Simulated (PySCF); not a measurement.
# C₈H₁₀: a tour of settings

Aim: see how C₈H₁₀ (`C#CC(C)=C1CCC1`) answers to the choice of functional, basis, grid and SCF options, and what happens with inputs that are wrong on purpose.

Computed with PySCF 2.14.0, with density-fitted response routines of our own, on a single molecule in the gas phase. Atoms count from 0, in the outputs and in this text.

## (1) The starting structure

18 atoms, charge 0, multiplicity 1; geometry from: GFN2-xTB.

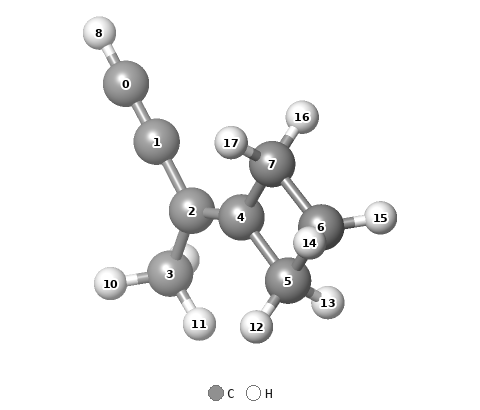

The starting geometry (carbon grey, hydrogen white), atoms numbered; sticks join atoms by distance.

## (2) J couplings: CAM-B3LYP/pcseg-1

What the job is given:

```
{"job": {"kind": "j", "xc": "CAM-B3LYP", "basis": "pcseg-1", "scf": {"damp": 0.1, "conv": 1e-06}}, "charge": 0, "multiplicity": 1}
C     -2.206311     2.408163    -0.140699
C     -1.669927     1.338321    -0.238545
C     -1.064587     0.063130    -0.358213
C     -1.996330    -1.095325    -0.577049
C      0.257914    -0.064790    -0.277265
C      1.197618    -1.235120    -0.365072
C      2.372573    -0.258319    -0.165590
C      1.378679     0.914590    -0.070632
H     -2.668469     3.345641    -0.053401
H     -2.560426    -0.955159    -1.498976
H     -2.711262    -1.163320     0.242621
H     -1.438398    -2.025862    -0.640012
H      1.077823    -1.973578     0.428703
H      1.190495    -1.754472    -1.324323
H      2.951876    -0.431675     0.738468
H      3.052017    -0.199596    -1.012835
H      1.471242     1.666163    -0.854542
H      1.356713     1.427525     0.890946
```

Method: CAM-B3LYP/pcseg-1 indirect spin-spin coupling, non-relativistic, gas phase.

Run with:

```
$ OMP_NUM_THREADS=1 python probes_run.py task.json out
```

The driver reads the jobs from task.json and runs them one after another.

The program printed:

```text
damping 0.10 in the first 6 cycles
final grid: 143384 points
cycle   1  E = -310.4823325865  dE =  1.432e+00  |g| = 3.125e-01  |ddm| = 4.732e+00
cycle   2  E = -310.5068742370  dE = -2.454e-02  |g| = 1.467e-01  |ddm| = 6.180e-01
cycle   3  E = -310.5108071845  dE = -3.933e-03  |g| = 9.104e-02  |ddm| = 2.679e-01
cycle   4  E = -310.5119069859  dE = -1.100e-03  |g| = 6.484e-02  |ddm| = 1.530e-01
cycle   5  E = -310.5122029654  dE = -2.960e-04  |g| = 5.552e-02  |ddm| = 1.132e-01
cycle   6  E = -310.5117183410  dE =  4.846e-04  |g| = 7.139e-02  |ddm| = 1.196e-01
cycle   7  E = -310.5102490986  dE =  1.469e-03  |g| = 1.056e-01  |ddm| = 1.658e-01
cycle   8  E = -310.5129144752  dE = -2.665e-03  |g| = 1.093e-02  |ddm| = 1.017e-01
cycle   9  E = -310.5129434408  dE = -2.897e-05  |g| = 8.592e-04  |ddm| = 9.500e-03
cycle  10  E = -310.5129436265  dE = -1.857e-07  |g| = 1.432e-04  |ddm| = 9.603e-04
converged SCF energy = -310.5129436265

Indirect spin-spin couplings (Hz)
  i      j    bonds     total        FC       PSO       DSO        SD
  0 C    1 C    1    186.783   180.609     6.065     0.109         -
  0 C    2 C    2      7.618     8.104    -0.364    -0.121         -
  0 C    3 C    3      3.589     3.674    -0.019    -0.066         -
  0 C    4 C    3      7.373     8.335    -0.900    -0.062         -
  0 C    5 C    4     -0.454    -0.392     0.003    -0.065         -
  0 C    6 C    5      0.199     0.216     0.034    -0.052         -
  0 C    7 C    4     -0.811    -0.809     0.010    -0.013         -
  0 C    8 H    1    231.450   233.227    -2.283     0.506         -
  0 C    9 H    4     -1.675    -1.628     0.107    -0.154         -
  0 C   10 H    4     -1.615    -1.566     0.100    -0.149         -
  0 C   11 H    4      1.072     1.122     0.342    -0.392         -
  0 C   12 H    5      2.726     2.800     0.166    -0.240         -
  0 C   13 H    5      2.680     2.754     0.166    -0.240         -
  0 C   14 H    6     -0.182    -0.128     0.140    -0.194         -
  0 C   15 H    6     -0.185    -0.131     0.138    -0.192         -
  0 C   16 H    5      2.419     2.535    -0.119     0.003         -
  0 C   17 H    5      2.448     2.562    -0.113    -0.002         -
  1 C    2 C    1    104.964   107.172    -2.494     0.287         -
  1 C    3 C    2      0.162     0.179    -0.034     0.016         -
  1 C    4 C    2     -4.671    -5.045     0.343     0.031         -
  1 C    5 C    3      6.589     6.551     0.092    -0.054         -
  1 C    6 C    4     -0.527    -0.530     0.047    -0.044         -
  1 C    7 C    3      4.864     4.851    -0.031     0.044         -
  1 C    8 H    2     35.682    31.685     5.174    -1.177         -
  1 C    9 H    3      3.717     3.664    -0.021     0.074         -
  1 C   10 H    3      3.805     3.746    -0.024     0.083         -
  1 C   11 H    3      7.509     7.623     0.279    -0.394         -
  1 C   12 H    4     -4.236    -4.178     0.153    -0.210         -
  1 C   13 H    4     -4.175    -4.119     0.153    -0.210         -
  1 C   14 H    5      0.151     0.200     0.145    -0.194         -
  1 C   15 H    5      0.154     0.202     0.143    -0.191         -
  1 C   16 H    4     -3.488    -3.600    -0.046     0.158         -
  1 C   17 H    4     -3.538    -3.646    -0.042     0.151         -
  2 C    3 C    1     55.138    55.672    -0.771     0.237         -
  2 C    4 C    1    100.843   110.181    -9.629     0.290         -
  2 C    5 C    2      0.228     0.619    -0.376    -0.016         -
  2 C    6 C    3      5.935     5.980     0.028    -0.074         -
  2 C    7 C    2     -1.125    -0.703    -0.405    -0.017         -
  2 C    8 H    3      4.381     4.643     0.180    -0.443         -
  2 C    9 H    2     -8.360    -8.418     0.086    -0.027         -
  2 C   10 H    2     -8.210    -8.263     0.081    -0.028         -
  2 C   11 H    2     -2.449    -2.302    -0.116    -0.031         -
  2 C   12 H    3      6.740     6.902    -0.071    -0.092         -
  2 C   13 H    3      6.634     6.797    -0.076    -0.087         -
  2 C   14 H    4      0.617     0.709     0.221    -0.314         -
  2 C   15 H    4      0.563     0.654     0.218    -0.309         -
  2 C   16 H    3      6.785     6.935    -0.059    -0.092         -
  2 C   17 H    3      6.868     7.017    -0.053    -0.096         -
  3 C    4 C    2     -0.375    -0.093    -0.280    -0.003         -
  3 C    5 C    3      3.400     3.458    -0.073     0.015         -
  3 C    6 C    4     -0.216    -0.227     0.066    -0.055         -
  3 C    7 C    3      3.571     3.613     0.023    -0.065         -
  3 C    8 H    4     -1.736    -1.595     0.139    -0.279         -
  3 C    9 H    1    140.427   138.920     0.833     0.674         -
  3 C   10 H    1    140.579   139.075     0.830     0.674         -
  3 C   11 H    1    137.641   136.116     0.816     0.709         -
  3 C   12 H    4     -1.457    -1.480    -0.025     0.049         -
  3 C   13 H    4     -1.420    -1.447    -0.027     0.054         -
  3 C   16 H    4     -1.842    -1.761     0.165    -0.246         -
  3 C   17 H    4     -1.858    -1.777     0.166    -0.246         -
  4 C    5 C    1     50.613    50.694    -0.347     0.266         -
  4 C    6 C    2     -9.676    -9.587    -0.159     0.070         -
  4 C    7 C    1     50.970    51.091    -0.388     0.266         -
  4 C    8 H    4     -4.276    -3.801    -0.211    -0.264         -
  4 C    9 H    3      8.514     8.697     0.088    -0.270         -
  4 C   10 H    3      8.439     8.623     0.095    -0.278         -
  4 C   11 H    3      4.182     4.441    -0.447     0.189         -
  4 C   12 H    2     -9.210    -9.374     0.217    -0.053         -
  4 C   13 H    2     -9.076    -9.235     0.214    -0.055         -
  4 C   14 H    3      3.771     4.016     0.050    -0.295         -
  4 C   15 H    3      3.562     3.801     0.047    -0.286         -
  4 C   16 H    2     -9.021    -9.188     0.217    -0.050         -
  4 C   17 H    2     -9.115    -9.285     0.219    -0.049         -
  5 C    6 C    1     42.791    41.437     1.145     0.209         -
  5 C    7 C    2     -4.181    -4.048    -0.162     0.030         -
  5 C    8 H    5      0.437     0.546     0.125    -0.234         -
  5 C    9 H    4     -1.336    -1.277     0.101    -0.160         -
  5 C   10 H    4     -1.272    -1.211     0.106    -0.168         -
  5 C   11 H    4      0.423     0.226    -0.169     0.366         -
  5 C   12 H    1    147.031   145.573     0.558     0.899         -
  5 C   13 H    1    147.026   145.571     0.555     0.899         -
  5 C   14 H    2     -2.154    -2.326     0.363    -0.191         -
  5 C   15 H    2     -2.197    -2.371     0.362    -0.188         -
  5 C   16 H    3      4.097     4.269     0.200    -0.372         -
  5 C   17 H    3      3.895     4.064     0.197    -0.366         -
  6 C    7 C    1     42.916    41.532     1.174     0.210         -
  6 C   12 H    2     -2.832    -3.037     0.401    -0.196         -
  6 C   13 H    2     -2.769    -2.973     0.401    -0.197         -
  6 C   14 H    1    145.191   143.839     0.530     0.822         -
  6 C   15 H    1    145.173   143.818     0.532     0.823         -
  6 C   16 H    2     -2.517    -2.719     0.404    -0.201         -
  6 C   17 H    2     -2.562    -2.766     0.405    -0.201         -
  7 C    8 H    5      0.442     0.499     0.067    -0.124         -
  7 C    9 H    4     -1.409    -1.328     0.174    -0.254         -
  7 C   10 H    4     -1.346    -1.265     0.175    -0.256         -
  7 C   11 H    4     -0.244    -0.151     0.133    -0.226         -
  7 C   12 H    3      3.909     4.080     0.193    -0.365         -
  7 C   13 H    3      4.091     4.266     0.197    -0.372         -
  7 C   14 H    2     -2.264    -2.445     0.371    -0.190         -
  7 C   15 H    2     -2.306    -2.489     0.369    -0.187         -
  7 C   16 H    1    149.009   147.595     0.511     0.903         -
  7 C   17 H    1    149.104   147.688     0.513     0.903         -
  8 H    9 H    5      0.440     0.806     0.442    -0.808         -
  8 H   10 H    5      0.413     0.778     0.434    -0.799         -
  8 H   11 H    5     -0.704    -0.220     0.822    -1.306         -
  8 H   12 H    6     -1.792    -1.454     0.521    -0.860         -
  8 H   13 H    6     -1.768    -1.430     0.521    -0.859         -
  8 H   14 H    7     -0.186     0.071     0.442    -0.699         -
  8 H   15 H    7     -0.185     0.072     0.438    -0.694         -
  8 H   16 H    6     -1.453    -1.254     0.116    -0.315         -
  8 H   17 H    6     -1.470    -1.269     0.123    -0.324         -
  9 H   10 H    2    -15.085   -14.669     2.077    -2.493         -
  9 H   11 H    2    -11.091   -10.566     2.009    -2.534         -
  9 H   12 H    5      2.731     3.020     0.648    -0.937         -
  9 H   13 H    5      3.167     3.221     0.088    -0.142         -
  9 H   14 H    6     -0.496    -0.160     0.723    -1.059         -
  9 H   15 H    6     -0.464    -0.221     0.502    -0.745         -
  9 H   16 H    5      3.517     3.750     0.427    -0.660         -
  9 H   17 H    5      3.369     3.746     0.767    -1.143         -
 10 H   11 H    2    -11.056   -10.528     2.008    -2.536         -
 10 H   12 H    5      3.120     3.190     0.123    -0.193         -
 10 H   13 H    5      2.562     2.854     0.654    -0.945         -
 10 H   14 H    6     -0.467    -0.215     0.520    -0.772         -
 10 H   15 H    6     -0.496    -0.160     0.725    -1.061         -
 10 H   16 H    5      3.202     3.576     0.763    -1.137         -
 10 H   17 H    5      3.451     3.687     0.434    -0.670         -
 11 H   12 H    5      0.507     0.027    -1.022     1.503         -
 11 H   13 H    5      0.524     0.042    -1.024     1.506         -
 11 H   14 H    6     -0.200    -0.005     0.446    -0.640         -
 11 H   15 H    6     -0.199    -0.005     0.445    -0.639         -
 11 H   16 H    5     -0.237     0.102     0.657    -0.996         -
 11 H   17 H    5     -0.231     0.103     0.648    -0.981         -
 12 H   13 H    2    -16.312   -15.943     1.830    -2.198         -
 12 H   14 H    3      7.593     7.467     0.011     0.115         -
 12 H   15 H    3      4.207     4.951     1.503    -2.247         -
 12 H   16 H    4     -5.796    -5.009     1.496    -2.283         -
 12 H   17 H    4     -1.790    -1.417     0.655    -1.029         -
 13 H   14 H    3      4.036     4.773     1.488    -2.225         -
 13 H   15 H    3      7.581     7.454     0.007     0.120         -
 13 H   16 H    4     -1.615    -1.229     0.680    -1.066         -
 13 H   17 H    4     -5.782    -4.996     1.496    -2.282         -
 14 H   15 H    2    -10.958   -10.451     1.942    -2.449         -
 14 H   16 H    3      4.183     4.917     1.494    -2.228         -
 14 H   17 H    3      7.628     7.505     0.028     0.095         -
 15 H   16 H    3      7.632     7.505     0.019     0.108         -
 15 H   17 H    3      4.335     5.075     1.507    -2.247         -
 16 H   17 H    2    -16.678   -16.335     1.810    -2.153         -
```

Run time: 27 s. Hardware: 1 thread of AMD EPYC 9R14, shared host; peak memory 0.93 GiB.

This basis has no tight s functions, so the Fermi-contact terms are rough.

Beyond four bonds or across contacts, the largest of 1 Hz or more: H9–H16 3.5 Hz, H10–H17 3.5 Hz, H9–H17 3.4 Hz, H10–H16 3.2 Hz.

A choice of the couplings up to four bonds, sorted by the number of bonds, with means over like pairs; isotopes 13C, 1H:

| pair | bonds | J (Hz) | Fermi contact (Hz) | dihedral (°) |
| --- | --- | --- | --- | --- |
| C0–H8 | 1 | 231.4 | 233.2 | – |
| C0–C1 | 1 | 186.8 | 180.6 | – |
| C7–H16 | 1 | 149.1 | 147.6 | – |
| C5–H12 | 1 | 147.0 | 145.6 | – |
| C6–H14 | 1 | 145.2 | 143.8 | – |
| C3–H9 | 1 | 139.5 | 138.0 | – |
| C1–C2 | 1 | 105.0 | 107.2 | – |
| C2–C4 | 1 | 100.8 | 110.2 | – |
| C2–C3 | 1 | 55.1 | 55.7 | – |
| C1–H8 | 2 | 35.7 | 31.7 | – |
| H16–H17 | 2 | -16.7 | -16.3 | – |
| H12–H13 | 2 | -16.3 | -15.9 | – |
| H9–H10 | 2 | -12.4 | -11.9 | – |
| H14–H15 | 2 | -11.0 | -10.5 | – |
| C4–C6 | 2 | -9.7 | -9.6 | – |
| C4–H12 | 2 | -9.1 | -9.3 | – |
| C4–H16 | 2 | -9.1 | -9.2 | – |
| C0–C2 | 2 | 7.6 | 8.1 | – |
| H14–H17 | 3 | 7.6 | 7.5 | -1 |
| H12–H14 | 3 | 7.6 | 7.5 | 1 |
| C0–C4 | 3 | 7.4 | 8.3 | – |
| C4–H9 | 3 | 7.0 | 7.3 | – |
| C2–H16 | 3 | 6.8 | 7.0 | -62 |
| C2–H12 | 3 | 6.7 | 6.8 | -64 |
| C1–C5 | 3 | 6.6 | 6.6 | -180 |
| C2–C6 | 3 | 5.9 | 6.0 | – |
| C1–H9 | 3 | 5.0 | 5.0 | – |
| H12–H16 | 4 | -5.8 | -5.0 | – |
| C4–H8 | 4 | -4.3 | -3.8 | – |
| C1–H12 | 4 | -4.2 | -4.1 | – |
| C1–H16 | 4 | -3.5 | -3.6 | – |
| C3–H16 | 4 | -1.9 | -1.8 | – |
| C3–H8 | 4 | -1.7 | -1.6 | – |
| H12–H17 | 4 | -1.7 | -1.3 | – |
| C3–H12 | 4 | -1.4 | -1.5 | – |

Where two rows join the same classes of atoms, they are different kinds of pair (such as cis and trans), each a mean over its own pairs alone.

Means hide unlike values in this fixed geometry: C4–H9 from 4.2 to 8.5 Hz. They hold only if the pairs exchange fast.

The spin-dipole term was not solved, so all couplings lack that part.

## (3) Shielding tensors: PW91/pcX-1

Same as in step 2 but for these lines:

```diff
@@ -1,2 +1,2 @@
-{"job": {"kind": "j", "xc": "CAM-B3LYP", "basis": "pcseg-1", "scf": {"damp": 0.1, "conv": 1e-06}}, "charge": 0, "multiplicity": 1}
+{"job": {"kind": "nmr", "xc": "PW91", "basis": "pcX-1", "pop": false, "scf": {"conv": 1e-15, "max_cycle": 76}}, "charge": 0, "multiplicity": 1}
 C     -2.206311     2.408163    -0.140699
```

With the program's defaults for keys left out, this is: PW91/pcX-1.

The program printed:

```text
KeyError: 'Element h (Z=1) not found in basis pcX-1 version 1'
```

Run time: 0.01 s. Hardware: 1 thread of AMD EPYC 9R14, shared host.

Why it failed: The basis pcX-1 has no functions for an element of the molecule, so the input was refused before any integral. The remedy is to choose a basis that covers all elements.

## (4) TDDFT and polarisability: PBE/SBKJC-VDZ

Same as in step 3 but for these lines:

```diff
@@ -1,2 +1,2 @@
-{"job": {"kind": "nmr", "xc": "PW91", "basis": "pcX-1", "pop": false, "scf": {"conv": 1e-15, "max_cycle": 76}}, "charge": 0, "multiplicity": 1}
+{"job": {"kind": "uv", "xc": "PBE", "basis": "SBKJC-VDZ", "nstates": 12, "ntriplets": 0, "tda": false, "max_iter": 3, "scf": {"max_cycle": 50}}, "charge": 0, "multiplicity": 1}
 C     -2.206311     2.408163    -0.140699
```

With the program's defaults for keys left out, this is: TDDFT PBE/SBKJC-VDZ, vertical, gas phase, core orbitals frozen in the response.

The program printed:

```text
final grid: 143384 points
cycle   1  E = -50.6829513170  dE = -3.325e+00  |g| = 9.576e-01  |ddm| = 1.785e+01
cycle   2  E = -50.2261397325  dE =  4.568e-01  |g| = 1.514e+00  |ddm| = 8.381e+00
cycle   3  E = -50.8468053232  dE = -6.207e-01  |g| = 6.684e-01  |ddm| = 6.104e+00
cycle   4  E = -50.9801910971  dE = -1.334e-01  |g| = 4.614e-02  |ddm| = 1.694e+00
cycle   5  E = -50.9796138827  dE =  5.772e-04  |g| = 6.141e-02  |ddm| = 3.829e-01
cycle   6  E = -50.9807653026  dE = -1.151e-03  |g| = 1.758e-02  |ddm| = 2.991e-01
cycle   7  E = -50.9808566764  dE = -9.137e-05  |g| = 1.412e-03  |ddm| = 7.031e-02
cycle   8  E = -50.9808571918  dE = -5.154e-07  |g| = 6.478e-04  |ddm| = 1.205e-02
cycle   9  E = -50.9808573141  dE = -1.223e-07  |g| = 8.286e-05  |ddm| = 2.533e-03
cycle  10  E = -50.9808573166  dE = -2.527e-09  |g| = 1.524e-05  |ddm| = 8.521e-04
cycle  11  E = -50.9808573167  dE = -8.271e-11  |g| = 5.216e-06  |ddm| = 1.299e-04
converged SCF energy = -50.9808573167

Static polarisability (au): isotropic 81.611, principal 45.422 79.540 119.872

Singlet excitations
state   eV       nm        f      main configurations
  1   5.4792    226.3   0.00242   H-1->L 0.99
  2   5.4863    226.0   0.40512   H->L 0.90
  3   5.9223    209.4   0.00001   H->L+1 0.99
  4   6.5543    189.2   0.00000   H-3->L 0.99
  5   6.6936    185.2   0.02827   H-2->L 0.83, H->L+2 0.10
  6   6.9364    178.7   0.00001   H-4->L 0.99
  7   7.5432    164.4   0.00151   H->L+3 0.94
  8   7.5690    163.8   0.02347   H-5->L 0.42, H->L+2 0.38, H-1->L+1 0.17
  9   7.5839    163.5   0.00039   H-6->L 0.95
 10   7.7721    159.5   0.14982   H-5->L 0.52, H-1->L+1 0.20, H->L+2 0.17
 11   7.9408    156.1   0.00011   H->L+4 0.81, H->L+5 0.17
 12   8.0203    154.6   0.00093   H->L+5 0.81, H->L+4 0.18
```

It took 12 s on 1 thread of AMD EPYC 9R14, shared host; peak memory 0.5 GiB.

**What went wrong.** The SCF converged, but the response equations did not within 3 iterations. Cure: allow more iterations. Numbers from the part that failed are no properties of the molecule.

(Part 1 of 2 ends here.)
